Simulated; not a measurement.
**Ca on Ir(111): change of the work function**

How does one ordered layer of Ca (fcc site) change the work function of Ir(111), and what dipole does each adsorbate carry?

Main program and level: unnamed code; plane-wave DFT, PBEsol, built-in PAW.

### Step 1. Set-up

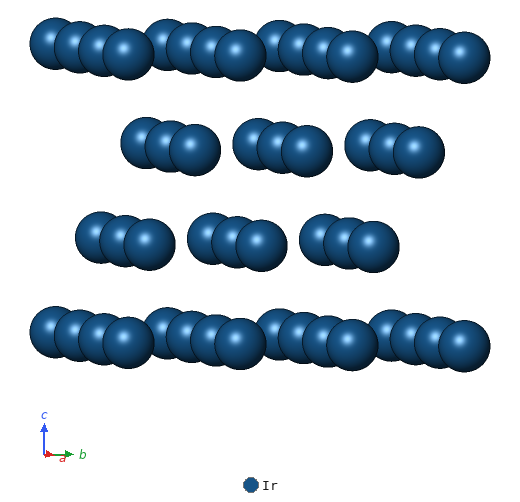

The cell as given, from the side, with the c axis up (iridium blue). 3×3×1 cells are drawn. Some periodic images of atoms are drawn too.

The cell holds 4 atoms: 4 Ir. Cell: a = 2.715 Å, b = 2.715 Å, c = 24.651 Å, α = 90.0°, β = 90.0°, γ = 60.0°. Vacuum lies along c.

### Step 2. The clean slab

The bare slab comes first, as the zero from which every change is counted. The two lowest layers are held at bulk places and the upper ones relax. The dipole correction removes the false field that a one-sided slab makes across the periodic vacuum, so each face gets a flat vacuum level of its own.

The input, input.yaml:

```yaml
crystal:
  lattice:
    - [2.7152900398, 0.0, 0.0]
    - [1.3576450199, 2.3515101531, 0.0]
    - [0.0, 0.0, 24.6510751011]
  atoms:
    - { symbol: Ir, position: [0.0, 0.0, 0.3650956383] }
    - { symbol: Ir, position: [0.3333333333, 0.3333333333, 0.4550318794] }
    - { symbol: Ir, position: [0.6666666667, 0.6666666667, 0.5449681206] }
    - { symbol: Ir, position: [0.0, 0.0, 0.6349043617] }
kpoints:
  mp_grid: { grid: [13, 13, 1] }
hamiltonian:
  xc: pbesol
scf:
  occupations: { method: fermi_dirac, width: 0.1 }
  convergence: { dr2_threshold: 1.0e-08 }
efield:
  axis: 3
  dipole_correction: true
  ramp_position: 0.97
  ramp_width: 0.06
relax:
  f_tol: 0.02
  max_steps: 60
  constraints: [{ sites: [0, 1] }]
output:
  write_potential: true
  write_density: true
  volumetric_format: npy
```

Launch:

```console
$ dft run input.yaml --threads 4 --pin off --max-ram 6144MiB --backend cpu --events-out ev --progress --plain --runs-dir out
```

Numbers of over 12 decimals in the logs are rounded to 6 here.

The program printed:

```text
Engine: dft, aarch64-unknown-linux-gnu
Pseudopotentials: kind: paw
Pseudopotential: Ir, paw, valence charge 17, recommended cutoff 420 eV (normal), Ir.paw
Functional definition: PBEsol
  exchange = pbesol_x
  correlation = pbesol_c
Crystal: 4 atoms, lattice volume = 157.398 Å³
Basis set: ecut = 420 eV, 3101 PW (Γ), exchange–correlation on 40×40×360 points (8 copies of the dense FFT grid, shifted against one another)
Bands: 41, of which v1, the nominal top of the filled ones, is band 34 counted from 1 (33 counted from 0)
Symmetry: 6 space group operations
k-points: 21 of 169 (time reversal used)
Non-local potential: Ir, projectors of the file, l = 0: 3, l = 1: 2, l = 2: 2, l = 3: 1
PAW form: soft (Blöchl's): semilocal exchange-correlation on the pseudo side does not see the compensation charge
PAW frozen core: Ir, regenerated for the run's functional, and the local potential with it (the file was generated under x = pbe(κ = 0.804, μ = 0.219515), c = pbe(β = 0.066725))
PAW one-centre angular grid: Ir, 590 points (default); XC on 64 Gauss nodes
Initial density: superposition of atomic densities (neutral atoms: chi_scale 0, normalization atom), corrected by the library's trained network
Initial wavefunctions: pseudopotential atomic-orbital guess
Functional: x = pbesol(κ = 0.804, μ = 0.123457), c = pbesol(β = 0.046)
SCF iter   1: F=—  HF=-47194.067055 eV  |F-HF|=—  |Δ(HF+E_count)|=         —  Δρ=8.04e-3  dr2=5.03e-1  ethr=1.77e-3  p=0.000 e·Å  D=9.34e-15 V/Å  ΔV_dip=-0.00 eV  dr2_dipole=5.02e-7  V_vac-E_F(+/−)=5.31/5.31 eV  ⟨swp⟩=8.1  Hψ=4042  notcnv=0  defer=2
efield: sawtooth ramp at fractional position 0.9700 (set: `efield.ramp_position`, or a place that a band, a saddle search or an elastic batch's reference lends), width 0.0600; the density the first Hamiltonian is built on has a dipole p = 0.000 e·Å; the dipole correction subtracts the counter field D = 9.34e-15 V/Å, which shifts the + side's vacuum level by -0.00 eV against the − side's; the planar-averaged density in the ramp window peaks in size at 1.1e-5 e/Å³
preconditioner: auto → LDOS  [metal: Δε(μ)=0.055 eV  Ē_g=6.309 eV  σ=0.100 eV  W_gap=0.14  n_scr=18 (ndim 8)  ℏωp=17.8 eV  f_vac=0.579  D(μ)=4.55/eV (n_scr^D=16)  β→1.0]
SCF iter   2: F=—  HF=-47194.052839 eV  |F-HF|=—  |Δ(HF+E_count)|=   1.42e-2  Δρ=3.58e-3  dr2=2.08e-2  ethr=7.39e-4  p=0.000 e·Å  D=1.47e-5 V/Å  ΔV_dip=-0.00 eV  dr2_dipole=9.43e-7  V_vac-E_F(+/−)=5.57/5.57 eV  ⟨swp⟩=2.3  Hψ=1266  notcnv=0  defer=4
SCF iter   3: F=—  HF=-47194.048635 eV  |F-HF|=—  |Δ(HF+E_count)|=   4.20e-3  Δρ=1.77e-3  dr2=6.91e-3  ethr=3.05e-5  p=0.000 e·Å  D=4.10e-6 V/Å  ΔV_dip=-0.00 eV  dr2_dipole=9.41e-9  V_vac-E_F(+/−)=5.64/5.64 eV  ⟨swp⟩=3.7  Hψ=2116  notcnv=0  defer=4
SCF iter   4: F=—  HF=-47194.047051 eV  |F-HF|=—  |Δ(HF+E_count)|=   1.58e-3  Δρ=5.52e-4  dr2=5.65e-4  ethr=1.02e-5  p=0.000 e·Å  D=4.10e-6 V/Å  ΔV_dip=-0.00 eV  dr2_dipole=3.10e-9  V_vac-E_F(+/−)=5.62/5.62 eV  ⟨swp⟩=2.0  Hψ=1229  notcnv=0  defer=4
SCF iter   5: F=—  HF=-47194.046924 eV  |F-HF|=—  |Δ(HF+E_count)|=   1.27e-4  Δρ=9.64e-5  dr2=2.85e-5  ethr=8.31e-7  p=0.000 e·Å  D=3.21e-6 V/Å  ΔV_dip=-0.00 eV  dr2_dipole=4.06e-10  V_vac-E_F(+/−)=5.63/5.63 eV  ⟨swp⟩=2.8  Hψ=1799  notcnv=0  defer=4
SCF iter   6: F=—  HF=-47194.046916 eV  |F-HF|=—  |Δ(HF+E_count)|=   8.22e-6  Δρ=3.02e-5  dr2=2.61e-6  ethr=4.19e-8  p=0.000 e·Å  D=1.88e-6 V/Å  ΔV_dip=-0.00 eV  dr2_dipole=4.50e-11  V_vac-E_F(+/−)=5.63/5.63 eV  ⟨swp⟩=2.6  Hψ=1589  notcnv=0  defer=4
SCF iter   7: F=—  HF=-47194.046910 eV  |F-HF|=—  |Δ(HF+E_count)|=   5.89e-6  Δρ=1.30e-5  dr2=3.15e-7  ethr=3.84e-9  p=0.000 e·Å  D=6.30e-7 V/Å  ΔV_dip=-0.00 eV  dr2_dipole=7.59e-13  V_vac-E_F(+/−)=5.63/5.63 eV  ⟨swp⟩=2.6  Hψ=1417  notcnv=0  defer=4
SCF iter   8: F=—  HF=-47194.046910 eV  |F-HF|=—  |Δ(HF+E_count)|=   6.05e-9  Δρ=2.20e-6  dr2=1.12e-8  ethr=4.64e-10  p=0.000 e·Å  D=1.07e-7 V/Å  ΔV_dip=-0.00 eV  dr2_dipole=7.02e-13  V_vac-E_F(+/−)=5.63/5.63 eV  ⟨swp⟩=2.7  Hψ=1515  notcnv=0  defer=4
SCF iter   9: F=-47194.046910 eV  HF=-47194.046910 eV  |F-HF|=2.44e-9  |Δ(HF+E_count)|=   5.06e-8  Δρ=4.59e-7  dr2=2.59e-10  ethr=1.47e-11  p=0.000 e·Å  D=6.69e-8 V/Å  ΔV_dip=-0.00 eV  dr2_dipole=3.90e-14  V_vac-E_F(+/−)=5.63/5.63 eV  ⟨swp⟩=10.7  Hψ=6434  notcnv=0
SCF 1 converged in 9 iterations: F = -47194.046910 eV  dr2 = 2.59e-10
  greatest PAW one-centre occupation: 1.000 electrons in one spin orbital (limit 2), on the Ir atom at site 1 (counted from 0), in its partial waves of l = 0
relax step   1: F+E_penalty+E_count = -47194.04691042 eV  Δ(F+E_penalty+E_count) = +0.000e0 eV  max|allowed force component| = 5.906e-1 eV/Å  Δτ_max = 0.0000 Å  (9 SCF iters, accepted)
Initial density: handed on by an earlier stage of this run
Initial wavefunctions: those handed on with the density
iter 1 solved again at ethr=2.64e-3 eV; its pass at ethr=3.10e-3 eV (dr2=1.79e0 eV) is discarded
SCF iter   1: F=—  HF=-47194.067815 eV  |F-HF|=—  |Δ(HF+E_count)|=         —  Δρ=1.15e-2  dr2=1.71e0  ethr=2.64e-3  p=0.000 e·Å  D=1.99e-7 V/Å  ΔV_dip=-0.00 eV  dr2_dipole=6.71e-1  V_vac-E_F(+/−)=5.60/5.60 eV  ⟨swp⟩=1.0  Hψ=3529  notcnv=0  defer=1
efield: sawtooth ramp at fractional position 0.9700 (set: `efield.ramp_position`, or a place that a band, a saddle search or an elastic batch's reference lends), width 0.0600; the density the first Hamiltonian is built on has a dipole p = 0.000 e·Å; the dipole correction subtracts the counter field D = 1.99e-7 V/Å, which shifts the + side's vacuum level by -0.00 eV against the − side's; the planar-averaged density in the ramp window peaks in size at 4.0e-6 e/Å³
preconditioner: auto → LDOS  [metal: Δε(μ)=0.013 eV  Ē_g=6.507 eV  σ=0.100 eV  W_gap=0.03  n_scr=18 (ndim 8)  ℏωp=17.8 eV  f_vac=0.587  D(μ)=4.78/eV (n_scr^D=18)  β→1.0]
SCF iter   2: F=—  HF=-47194.046360 eV  |F-HF|=—  |Δ(HF+E_count)|=   2.15e-2  Δρ=3.36e-3  dr2=3.16e-2  ethr=2.52e-3  p=0.007 e·Å  D=7.64e-3 V/Å  ΔV_dip=-0.19 eV  dr2_dipole=2.17e-3  V_vac-E_F(+/−)=5.47/5.66 eV  ⟨swp⟩=2.0  Hψ=933  notcnv=0  defer=1
SCF iter   3: F=—  HF=-47194.039172 eV  |F-HF|=—  |Δ(HF+E_count)|=   7.19e-3  Δρ=2.12e-3  dr2=2.57e-2  ethr=4.65e-5  p=0.001 e·Å  D=1.62e-3 V/Å  ΔV_dip=-0.04 eV  dr2_dipole=6.60e-5  V_vac-E_F(+/−)=5.59/5.63 eV  ⟨swp⟩=2.6  Hψ=1803  notcnv=0  defer=3
SCF iter   4: F=—  HF=-47194.034535 eV  |F-HF|=—  |Δ(HF+E_count)|=   4.64e-3  Δρ=5.44e-4  dr2=1.12e-3  ethr=3.78e-5  p=0.003 e·Å  D=3.82e-3 V/Å  ΔV_dip=-0.09 eV  dr2_dipole=5.67e-5  V_vac-E_F(+/−)=5.54/5.64 eV  ⟨swp⟩=2.0  Hψ=1298  notcnv=0  defer=3
[...]
SCF iter   3: F=—  HF=-47194.075153 eV  |F-HF|=—  |Δ(HF+E_count)|=   4.68e-4  Δρ=1.38e-3  dr2=1.10e-2  ethr=3.72e-6  p=0.002 e·Å  D=2.05e-3 V/Å  ΔV_dip=-0.05 eV  dr2_dipole=8.58e-6  V_vac-E_F(+/−)=5.58/5.63 eV  ⟨swp⟩=3.0  Hψ=1986  notcnv=0  defer=4
SCF iter   4: F=—  HF=-47194.072925 eV  |F-HF|=—  |Δ(HF+E_count)|=   2.23e-3  Δρ=2.46e-4  dr2=2.64e-4  ethr=3.56e-6  p=0.001 e·Å  D=7.61e-4 V/Å  ΔV_dip=-0.02 eV  dr2_dipole=5.91e-7  V_vac-E_F(+/−)=5.61/5.63 eV  ⟨swp⟩=2.2  Hψ=1531  notcnv=0  defer=4
SCF iter   5: F=—  HF=-47194.072915 eV  |F-HF|=—  |Δ(HF+E_count)|=   9.84e-6  Δρ=9.77e-5  dr2=4.17e-5  ethr=8.53e-8  p=0.001 e·Å  D=1.05e-3 V/Å  ΔV_dip=-0.03 eV  dr2_dipole=1.23e-6  V_vac-E_F(+/−)=5.60/5.63 eV  ⟨swp⟩=3.0  Hψ=1946  notcnv=0  defer=4
SCF iter   6: F=—  HF=-47194.072896 eV  |F-HF|=—  |Δ(HF+E_count)|=   1.88e-5  Δρ=3.25e-5  dr2=3.01e-6  ethr=1.35e-8  p=0.001 e·Å  D=1.17e-3 V/Å  ΔV_dip=-0.03 eV  dr2_dipole=1.47e-8  V_vac-E_F(+/−)=5.60/5.63 eV  ⟨swp⟩=2.9  Hψ=1697  notcnv=0  defer=4
SCF iter   7: F=—  HF=-47194.072896 eV  |F-HF|=—  |Δ(HF+E_count)|=   5.12e-7  Δρ=1.04e-5  dr2=2.95e-7  ethr=9.74e-10  p=0.001 e·Å  D=1.23e-3 V/Å  ΔV_dip=-0.03 eV  dr2_dipole=7.25e-10  V_vac-E_F(+/−)=5.60/5.63 eV  ⟨swp⟩=2.9  Hψ=1830  notcnv=0  defer=4
SCF iter   8: F=—  HF=-47194.072897 eV  |F-HF|=—  |Δ(HF+E_count)|=   1.31e-7  Δρ=3.52e-6  dr2=6.39e-8  ethr=9.53e-11  p=0.001 e·Å  D=1.26e-3 V/Å  ΔV_dip=-0.03 eV  dr2_dipole=9.43e-10  V_vac-E_F(+/−)=5.60/5.63 eV  ⟨swp⟩=2.9  Hψ=1746  notcnv=0  defer=4
SCF iter   9: F=-47194.072897 eV  HF=-47194.072897 eV  |F-HF|=7.23e-9  |Δ(HF+E_count)|=   3.28e-8  Δρ=1.02e-6  dr2=2.87e-9  ethr=3.23e-12  p=0.001 e·Å  D=1.28e-3 V/Å  ΔV_dip=-0.03 eV  dr2_dipole=8.85e-11  V_vac-E_F(+/−)=5.60/5.63 eV  ⟨swp⟩=8.8  Hψ=6840  notcnv=0
SCF 3 converged in 9 iterations: F = -47194.072897 eV  dr2 = 2.87e-9
relax step   3: F+E_penalty+E_count = -47194.07289665 eV  Δ(F+E_penalty+E_count) = -2.599e-2 eV  max|allowed force component| = 5.787e-2 eV/Å  Δτ_max = 0.0942 Å  (9 SCF iters, accepted)
SCF iter   1: F=—  HF=-47194.073029 eV  |F-HF|=—  |Δ(HF+E_count)|=         —  Δρ=2.33e-4  dr2=8.69e-4  ethr=6.22e-6  p=0.001 e·Å  D=1.28e-3 V/Å  ΔV_dip=-0.03 eV  dr2_dipole=3.29e-4  V_vac-E_F(+/−)=5.60/5.63 eV  ⟨swp⟩=2.0  Hψ=1366  notcnv=0  defer=4
efield: sawtooth ramp at fractional position 0.9700 (set: `efield.ramp_position`, or a place that a band, a saddle search or an elastic batch's reference lends), width 0.0600; the density the first Hamiltonian is built on has a dipole p = 0.001 e·Å; the dipole correction subtracts the counter field D = 1.28e-3 V/Å, which shifts the + side's vacuum level by -0.03 eV against the − side's; the planar-averaged density in the ramp window peaks in size at 2.8e-6 e/Å³
preconditioner: auto → LDOS  [metal: Δε(μ)=0.042 eV  Ē_g=6.397 eV  σ=0.100 eV  W_gap=0.10  n_scr=18 (ndim 8)  ℏωp=17.8 eV  f_vac=0.584  D(μ)=4.73/eV (n_scr^D=18)  β→1.0]
SCF iter   2: F=—  HF=-47194.073031 eV  |F-HF|=—  |Δ(HF+E_count)|=   2.13e-6  Δρ=1.05e-4  dr2=4.89e-5  ethr=1.28e-6  p=0.001 e·Å  D=1.08e-3 V/Å  ΔV_dip=-0.03 eV  dr2_dipole=4.23e-6  V_vac-E_F(+/−)=5.60/5.63 eV  ⟨swp⟩=2.0  Hψ=1220  notcnv=0  defer=4
SCF iter   3: F=—  HF=-47194.073023 eV  |F-HF|=—  |Δ(HF+E_count)|=   7.39e-6  Δρ=7.13e-5  dr2=2.70e-5  ethr=7.18e-8  p=0.001 e·Å  D=1.23e-3 V/Å  ΔV_dip=-0.03 eV  dr2_dipole=5.70e-8  V_vac-E_F(+/−)=5.60/5.63 eV  ⟨swp⟩=2.8  Hψ=1745  notcnv=0  defer=4
SCF iter   4: F=—  HF=-47194.073015 eV  |F-HF|=—  |Δ(HF+E_count)|=   8.20e-6  Δρ=9.35e-6  dr2=5.64e-7  ethr=3.97e-8  p=0.001 e·Å  D=1.19e-3 V/Å  ΔV_dip=-0.03 eV  dr2_dipole=3.29e-10  V_vac-E_F(+/−)=5.60/5.63 eV  ⟨swp⟩=2.1  Hψ=1290  notcnv=0  defer=4
SCF iter   5: F=—  HF=-47194.073003 eV  |F-HF|=—  |Δ(HF+E_count)|=   1.18e-5  Δρ=4.46e-6  dr2=8.71e-8  ethr=8.29e-10  p=0.001 e·Å  D=1.20e-3 V/Å  ΔV_dip=-0.03 eV  dr2_dipole=4.40e-10  V_vac-E_F(+/−)=5.60/5.63 eV  ⟨swp⟩=2.3  Hψ=1414  notcnv=0  defer=4
SCF iter   6: F=-47194.073003 eV  HF=-47194.073003 eV  |F-HF|=8.50e-9  |Δ(HF+E_count)|=   4.66e-8  Δρ=1.11e-6  dr2=2.88e-9  ethr=1.47e-11  p=0.001 e·Å  D=1.20e-3 V/Å  ΔV_dip=-0.03 eV  dr2_dipole=3.32e-12  V_vac-E_F(+/−)=5.60/5.63 eV  ⟨swp⟩=9.4  Hψ=7029  notcnv=0
SCF 4 converged in 6 iterations: F = -47194.073003 eV  dr2 = 2.88e-9
relax step   4: F+E_penalty+E_count = -47194.07300344 eV  Δ(F+E_penalty+E_count) = -1.068e-4 eV  max|allowed force component| = 1.298e-2 eV/Å  Δτ_max = 0.0029 Å  (6 SCF iters, accepted)
NSCF: frozen V_eff on 21 k-points
the band table was solved once a step of the walk had ended and its energy, with any forces and stress, was formed, with the checks that follow a solve (4181 applications of the Hamiltonian). They found nothing against the state; the energy, forces and stress were not computed again (output.eigenvalues in the input reference)
WARN: The output density's exchange-correlation potential varies sharply where the density is thin. Do not read a vacuum level from v_tot or v_xc, or from such a field of the output density. On a cell that repeats whose density bears no net charge and no dipole along the vacuum's axis use v_es (v_loc + v_h of the components); under efield.dipole_correction with no amplitude use v_es + v_field, which holds any externa [...]
SCF converged after 6 iterations
Free energy (F): -47194.073003 eV
Harris-Foulkes:  -47194.073003 eV  (|F-HF|=8.50e-9)
Internal energy: -47193.919636 eV  (E = F + TS)
E sigma→0 (E₀):  -47193.996320 eV
Entropy (-TS):   -0.153367 eV (-38.342 meV/atom)
Fermi energy:    5.600726 eV
Dipole field:    D = 0.001201 V/Å  (p = 0.001044 e·Å, saw-weighted, corrected)
Work function:   Φ+ = 5.5994 eV   Φ− = 5.6290 eV
Levels:          The Fermi level and band energies are counted from a zero that moves with the ramp; work functions are not
--- Per-component energies (eV) ---
  E_band       = -1684.344646
  E_kinetic    = 2486.478940
  E_local      = -118826.254144  (includes V_loc(G=0)·N_el)
  E_nonlocal   = 304.604356
  E_hartree    = 58241.174777
  E_xc         = -1062.033026
  E_vxc        = -1193.482916  (∫ρ·V_xc dr)
  E_paw        = -36354.832308  (= ΣΔE_a)
  E_vpaw       = -938.043720  (= ΣTr[D̂ρ^β])
  E_aug_tail   = 0.000213  (compensation charges beyond the density's cutoff)
  E_efield     = 0.000001  (sawtooth field / dipole correction)
  E_vefield    = 0.002716  (∫n·V_field dr)
  E_ewald      = 48015.880416
  E_core_change = 1.061139  (= ΣΔE_core)
  E_smearing   = -0.153367  (= −TS)
  E_closure    = 0.000000  (closes the sum)
  Σ components = -47194.073003   (vs F -47194.073003, Δ=0.00e0)
--- Forces (eV/Å), atoms counted from 1 ---
  atom   1  Ir     0.00000000    -0.00000000     0.51173019
  atom   2  Ir    -0.00000000    -0.00000000    -0.50383035
  atom   3  Ir     0.00000000     0.00000000    -0.01298399
  atom   4  Ir    -0.00000000     0.00000000     0.00509283
  max |Σ_I F_I| component: 8.67e-6 eV/Å
--- Band table (eV; the first three rows and the last of 21) ---
  k-point 0: bands = [... 30 lower, 2.6954, 4.3725, 4.3725, 4.7380, 4.7380, 4.8798, 5.7197, 5.7197, ... 3 higher]
  k-point 1: bands = [... 30 lower, 2.8674, 4.1569, 4.2173, 4.3161, 4.7942, 4.8012, 5.1394, 5.7184, ... 3 higher]
  k-point 2: bands = [... 30 lower, 3.3509, 3.6025, 3.7823, 4.1134, 4.3466, 4.8376, 5.5913, 5.7152, ... 3 higher]
  k-point 20: bands = [... 30 lower, 4.2927, 4.3452, 5.3427, 5.9243, 6.0565, 6.2932, 10.4390, 11.5945, ... 3 higher]
--- Relaxed structure (4 steps of the walk, 3 accepted, 0 SCFs on fresh bases) ---
  F+E_penalty+E_count = -47194.07300344 eV   max|allowed force component| = 1.298e-2 eV/Å
  atoms:
    - { symbol: Ir, position: [0.0, 0.0, 0.365096] }
    - { symbol: Ir, position: [0.333333, 0.333333, 0.4550318794] }
    - { symbol: Ir, position: [0.666667, 0.666667, 0.543276] }
    - { symbol: Ir, position: [-4.30933068082433e-18, 0, 0.631202] }
```

Elapsed: 15 s, on 4 threads of Arm Neoverse V1, shared host; peak memory 0.48 GiB; 56 s of CPU time.

Step by step:

```
step  energy less that of the first step (eV)  largest force component (eV/Å)
   1                                   0.0000                          0.5906
   2                                   0.0126                          0.9144
   3                                  -0.0260                          0.0579
   4                                  -0.0261                          0.0130
```

Relaxation step 2 was tried and not accepted.

The run keeps the 6 symmetry operations that it works with, so distortions that break them were not tested.

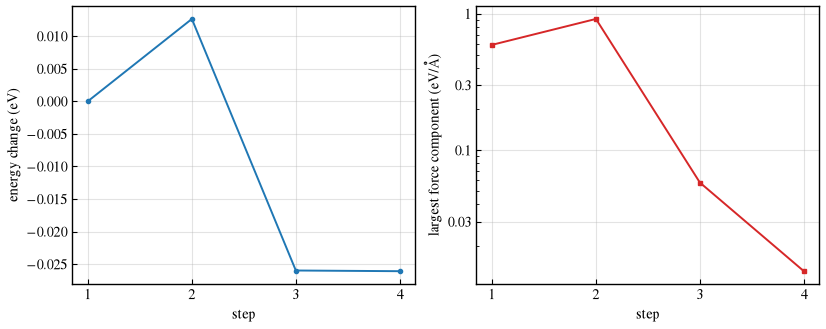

Energy and largest force along the relaxation.

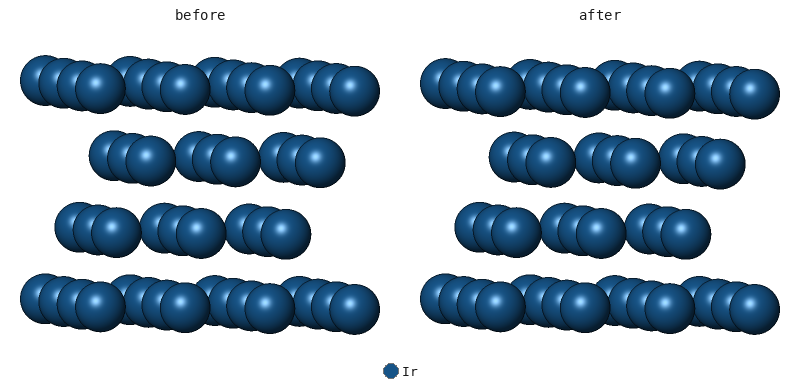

The structure before and after the relaxation, drawn at the same scale.

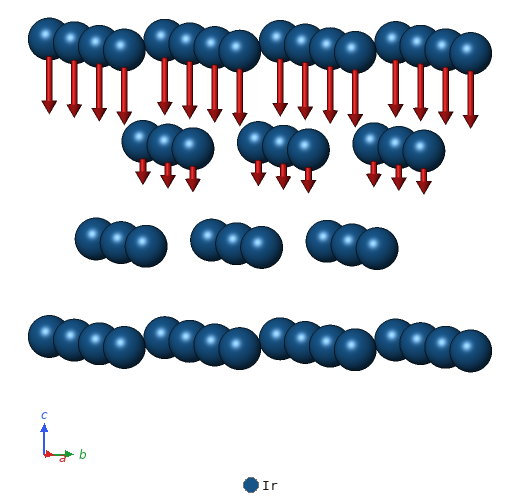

Displacements in the relaxation, exaggerated; the longest in the cell stands for 0.09 Å. 3×3×1 cells are drawn. Some periodic images of atoms are drawn too.

The atoms that moved most (Å):

```
atom     dx     dy      dz  length
 Ir4  0.000  0.000  -0.091   0.091
 Ir3  0.000  0.000  -0.042   0.042
```

The relaxed structure:

```cif
data_structure
_symmetry_space_group_name_H-M 'P 1'
_symmetry_Int_Tables_number 1
_cell_length_a 2.7153
_cell_length_b 2.7153
_cell_length_c 24.6511
_cell_angle_alpha 90.000
_cell_angle_beta 90.000
_cell_angle_gamma 60.000
_cell_volume 157.40
loop_
_atom_site_label
_atom_site_type_symbol
_atom_site_fract_x
_atom_site_fract_y
_atom_site_fract_z
_atom_site_occupancy
Ir1 Ir 0.00000 0.00000 0.36510 1
Ir2 Ir 0.33333 0.33333 0.45503 1
Ir3 Ir 0.66667 0.66667 0.54328 1
Ir4 Ir 0.00000 0.00000 0.63120 1
```

This step gave:

```yaml
energy_at_zero_smearing: -47193.9963 eV
work_function_upper_face: 5.599 eV
work_function_lower_face: 5.629 eV
dipole_along_the_normal: 0.001044 e·Å
step_between_the_vacuum_levels: -0.02960 eV
```

Running mean over 2.217 Å of the planar mean; the ramp of the sawtooth is left out. Table of electron's electrostatic potential energy less the Fermi level by z:

```
z (Å)  electron's electrostatic potential energy less the Fermi level (eV)
    4                                                                 5.63
    6                                                                 5.56
    8                                                                -5.36
   10                                                                -13.2
   12                                                                -14.0
   14                                                                -13.9
   16                                                                -11.2
   18                                                                 5.24
   20                                                                 5.60
```

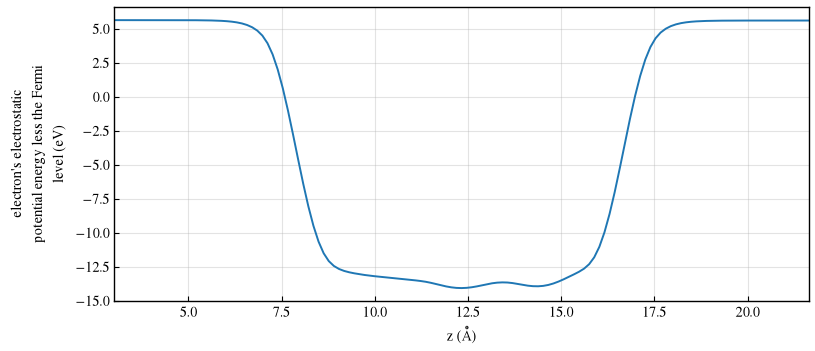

Electron's electrostatic potential energy less the Fermi level against z.

The relaxation took 4 steps and lowered the energy by 0.026 eV; the largest force on the free atoms ends at 0.013 eV/Å.

The work function of the upper face is 5.60 eV.

(Continued in part 2 of 4.)

[Logs are printed without paths, hosts, clocks, repeated set-up lines and the standing remarks that a program may print on its own settings, such as how far it seeks lower states.]

[Hosts, paths, dates, database ids (printed as entryN), source tags and the programs' standing remarks are cut or masked in the printed files.]

[Maps of the electrostatic potential energy from the program leave out the sawtooth potential of an applied field or a dipole correction, so their vacuum need not be flat; planar profiles and work functions include it.]
